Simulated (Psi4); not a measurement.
# ZnCl$_{2}$: property calculation

ZnCl$_{2}$, SMILES [Cl][Zn][Cl], computed with tau-HCTHh/def2-SVPD, RKS, ddCOSMO solvent chloroform (Psi4 1.11).

The run did not end well. The atoms were displaced at random from an optimised geometry.

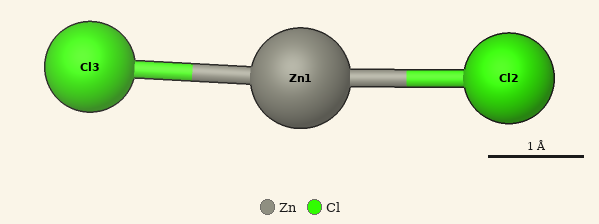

**Figure 1.** The structure as given in the input (ball-and-stick view, seen at a tilt; atoms are numbered from 1 in the order of the input). Sticks mark near contacts.

## Input file (cl2zn.py)
```python
import psi4

psi4.set_memory(1600000000)
psi4.set_num_threads(1)
psi4.set_output_file('output.dat', False)

with open('cl2zn.xyz') as f:
    atoms = ''.join(f.readlines()[2:])
mol = psi4.geometry('0 1\n' + atoms + 'symmetry c1')

psi4.set_options({
    'reference': 'rks',
    'scf_type': 'df',
    'ddx': True,
    'ddx_model': 'cosmo',
    'ddx_solvent': 'chloroform',
    'ddx_radii_set': 'uff',
})

E, wfn = psi4.energy('t-hcthh/def2-SVPD', molecule=mol, return_wfn=True)
psi4.oeprop(wfn, 'LOWDIN_CHARGES', 'MBIS_CHARGES', 'MAYER_INDICES', title='T-HCTHH')
print(f'total energy {E:.8f} hartree = {E * 27.211386:.5f} eV')
```

## File cl2zn.xyz
```
3
Cl2Zn
Zn    -0.052908     0.025983    -0.023596
Cl    -0.010398     0.037890     2.176142
Cl     0.005007    -0.062292    -2.246086
```

Run as:
```bash
python cl2zn.py
```

## What the program printed
```
Psi4 1.11 release

  PCM or DDX continuum solvation does not make use of molecular symmetry: further calculations in C1 point group.

   => Loading Basis Set <=

    Name: DEF2-SVPD
    Role: ORBITAL
    Keyword: BASIS

         ---------------------------------------------------------
                                   SCF
                              RKS Reference
                        1 Threads,   1525 MiB Core
         ---------------------------------------------------------

  ==> Geometry <==

    Molecular point group: c1
    Full point group: Cs

    Geometry (in Angstrom), charge = 0, multiplicity = 1:

       Center              X                  Y                   Z               Mass
    ------------   -----------------  -----------------  -----------------  -----------------
         ZN           0.032956462812     0.005944061721    -0.000000000000    63.929142010000
         CL           0.006225031021     2.205962601631    -0.000000000000    34.968852682000
         CL          -0.066475174496    -2.216829379827     0.000000000000    34.968852682000

  Running in c1 symmetry.

  Rotational constants: A =    127.63141  B =      0.04928  C =      0.04926 [cm^-1]
  Rotational constants: A = 3826293.51322  B =   1477.23273  C =   1476.66263 [MHz]
  Nuclear repulsion =  278.531101290948982

  Charge       = 0
  Multiplicity = 1
  Electrons    = 64
  Nalpha       = 32
  Nbeta        = 32

  ==> Algorithm <==

  SCF Algorithm Type is DF.
  DIIS enabled.
  MOM disabled.
  Fractional occupation disabled.
  Guess Type is SAD.
  Energy threshold   = 1.00e-06
  Density threshold  = 1.00e-06
  Integral threshold = 1.00e-12

  ==> Primary Basis <==

  Basis Set: DEF2-SVPD
    Blend: DEF2-SVPD
    Number of shells: 34
    Number of basis functions: 88
    Number of Cartesian functions: 97
    Spherical Harmonics?: true
    Max angular momentum: 3

  ==> DFT Potential <==

   => LibXC <=

    Version 7.1.2

   => Composite Functional: T-HCTHH <=

    Hybrid Tau HCTH Meta-GGA XC Functional

    Deriv               =              1
    GGA                 =           TRUE
    Meta                =           TRUE

    Exchange Hybrid     =           TRUE
    MP2 Hybrid          =          FALSE

   => Exchange Functionals <=

    1.0000   XC_HYB_MGGA_X_TAU_HCTH

   => Exact (HF) Exchange <=

    0.1500               HF

   => Correlation Functionals <=

    1.0000   XC_GGA_C_HYB_TAU_HCTH

   => LibXC Density Thresholds  <==

    XC_GGA_C_HYB_TAU_HCTH:  1.00E-14
    XC_HYB_MGGA_X_TAU_HCTH:  1.00E-15

   => Molecular Quadrature <=

    Radial Scheme          =       TREUTLER
    Pruning Scheme         =           NONE
    Nuclear Scheme         =       TREUTLER

    Blocking Scheme        =         OCTREE
    BS radius alpha        =              1
    Pruning alpha          =              1
    Radial Points          =             75
    Spherical Points       =            302
    Total Points           =          64885
    Total Blocks           =            601
    Max Points             =            256
    Max Functions          =             82
    Weights Tolerance      =       1.00E-15

   => Loading Basis Set <=

    Name: (DEF2-SVPD AUX)
    Role: JKFIT
    Keyword: DF_BASIS_SCF

  +----------------------------------------------------------------+
  |                                                                |
  |                        888      888 Y8b    d8Y                 |
  |                        888      888  Y8b  d8Y                  |
  |                        888      888   Y8888Y                   |
  |                    .d88888  .d88888    Y88Y                    |
  |                   d88  888 d88  888    d88b                    |
  |                   888  888 888  888   d8888b                   |
  |                   Y88b 888 Y88b 888  d8Y  Y8b                  |
  |                     Y88888   Y88888 d8Y    Y8b                 |
  |                                                                |
  |                              |
  |                         Version: 0.7.0                         |
  |                                                                |
  +----------------------------------------------------------------+
    enable_fmm              = True
    eta                     = 0.1
    fmm_local_lmax          = 6
    fmm_multipole_lmax      = 9
    incore                  = False
    jacobi_n_diis           = 20
    lmax                    = 9
    logfile                 =
    maxiter                 = 100
    n_lebedev               = 302
    n_proc                  = 1
    shift                   = -1.0
    solvent_kappa           = 0.0
    solvent_epsilon         = 4.7113
    solvent_epsilon_optical = 2.085
    tol                     = 1e-08

    DDX numerical integration setup:

    dft_block_scheme     = ATOMIC
    dft_nuclear_scheme   = BECKE
    dft_pruning_scheme   = ROBUST
    dft_radial_points    = 35
    dft_radial_scheme    = BECKE
    dft_spherical_points = 110

    Cavity sphere setup (in Angstrom):

    Charge       X            Y            Z          Radius
    ------   ----------   ----------   ----------   ----------
     30.00     0.032956     0.005944    -0.000000     1.519650
     17.00     0.006225     2.205963    -0.000000     2.170850
     17.00    -0.066475    -2.216829     0.000000     2.170850

    Cavity sphere setup (in Bohr):

    Charge       X            Y            Z          Radius
    ------   ----------   ----------   ----------   ----------
     30.00     0.062279     0.011233    -0.000000     2.871722
     17.00     0.011764     4.168665    -0.000000     4.102312
     17.00    -0.125620    -4.189200     0.000000     4.102312

  ==> Integral Setup <==

  DFHelper Memory: AOs need 0.033 GiB; user supplied 0.824 GiB.
  SCF_SUBTYPE=INCORE selected. In-core MEM_DF algorithm will be used.
  Using in-core AOs.

  ==> MemDFJK: Density-Fitted J/K Matrices <==

    J tasked:                   Yes
    K tasked:                   Yes
    wK tasked:                   No
    Memory [MiB]:               843
    Algorithm:                 Core
    Schwarz Cutoff:           1E-12
    Mask sparsity (%):       4.5713
    Fitting Condition:        1E-10

   => Auxiliary Basis Set <=

  Basis Set: (DEF2-SVPD AUX)
    Blend: DEF2-UNIVERSAL-JKFIT
    Number of shells: 134
    Number of basis functions: 520
    Number of Cartesian functions: 687
    Spherical Harmonics?: true
    Max angular momentum: 6

  Cached 100.0% of DFT collocation blocks in 0.294 [GiB].

  Minimum eigenvalue in the overlap matrix is 1.8808834009E-03.
  Reciprocal condition number of the overlap matrix is 4.3241141332E-04.
    Using symmetric orthogonalization.

  ==> Pre-Iterations <==

  SCF Guess: Superposition of Atomic Densities via on-the-fly atomic UHF (no occupation information).

   -------------------------
    Irrep   Nso     Nmo
   -------------------------
     A         88      88
   -------------------------
    Total      88      88
   -------------------------

  ==> Iterations <==

                           Total Energy        Delta E     RMS |[F,P]|

   @DF-RKS iter SAD: -2696.21318837023136   -2.69621e+03   0.00000e+00
   @DF-RKS iter   1: -2698.05620438073220   -1.84302e+00   4.63259e-02 DIIS/ADIIS
   @DF-RKS iter   2: -2628.52823941946144    6.95280e+01   2.02001e-01 ADIIS
   @DF-RKS iter   3: -2715.39770635343939   -8.68695e+01   3.01076e-02 DIIS/ADIIS
   @DF-RKS iter   4: -2708.57184936513750    6.82586e+00   4.14890e-02 DIIS/ADIIS
   @DF-RKS iter   5: -2712.01522145244144   -3.44337e+00   3.38943e-02 DIIS/ADIIS
   @DF-RKS iter   6: -2712.96065641992891   -9.45435e-01   4.02973e-02 DIIS/ADIIS
   @DF-RKS iter   7: -2721.14658828973415   -8.18593e+00   2.14338e-02 DIIS/ADIIS
   @DF-RKS iter   8: -2723.23305933592883   -2.08647e+00   2.63839e-02 DIIS/ADIIS
   @DF-RKS iter   9: -2721.08647338884157    2.14659e+00   2.09441e-02 DIIS/ADIIS
[... 81 lines of further cycles ...]
   @DF-RKS iter  91: -2726.18813480645986    4.64800e-01   8.89065e-03 DIIS/ADIIS
   @DF-RKS iter  92: -2726.23523910936365   -4.71043e-02   8.59070e-03 DIIS/ADIIS
   @DF-RKS iter  93: -2723.64978096124833    2.58546e+00   1.62721e-02 DIIS/ADIIS
   @DF-RKS iter  94: -2726.26670604913579   -2.61693e+00   8.98163e-03 DIIS/ADIIS
   @DF-RKS iter  95: -2726.19368962895305    7.30164e-02   9.04406e-03 DIIS/ADIIS
   @DF-RKS iter  96: -2726.19358754070845    1.02088e-04   9.04690e-03 DIIS/ADIIS
   @DF-RKS iter  97: -2726.19296487448855    6.22666e-04   9.05364e-03 DIIS/ADIIS
   @DF-RKS iter  98: -2726.18668341075545    6.28146e-03   9.10747e-03 DIIS/ADIIS
   @DF-RKS iter  99: -2726.18913384052348   -2.45043e-03   9.09189e-03 DIIS/ADIIS
   @DF-RKS iter 100: -2726.23399259684084   -4.48588e-02   9.01875e-03 DIIS/ADIIS

PsiException: Could not converge SCF iterations in 100 iterations.

  Failed to converge.
```

## Standard output
```
Traceback (most recent call last):
  [frames left out]
psi4.driver.p4util.exceptions.SCFConvergenceError: Could not converge SCF iterations in 100 iterations.
```

## What the run reported

```tsv
quantity	value
outcome	not converged
hardware	1 thread of Intel Xeon (Granite Rapids), 192 GiB of memory available, shared host
wall time	46 s
peak memory	0.55 GiB
```

The run did not converge: “psi4.driver.p4util.exceptions.SCFConvergenceError: Could not converge SCF iterations in 100 iterations.” Its last values are not results.
